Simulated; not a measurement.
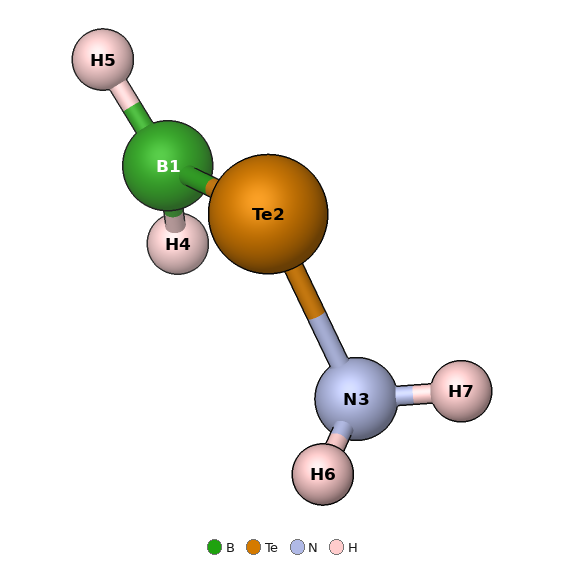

Numbered structure. The geometry was computed by an optimisation with PBE0-D4/def2-TZVP. No frequency run is at hand to confirm it as a minimum.

### Describe the coordination of atom 2.

Te2 has 2 neighbours (B1 at 2.08, N3 at 2.05 Å); the arrangement is bent.

### Describe the coordination of atom 3.

N3 has 3 neighbours (Te2 at 2.05, H6 at 1.01, H7 at 1.01 Å); the arrangement is trigonal pyramidal.

### Describe the coordination of atom 1.

B1 has 3 neighbours (Te2 at 2.08, H4 at 1.19, H5 at 1.19 Å); the arrangement is trigonal planar.

Run time: the PBE0-D4/def2-TZVP run behind this (7 atoms in its input) took 18 s of wall time on 2 threads of Arm Neoverse V2. The host was shared, and the program was a development build.
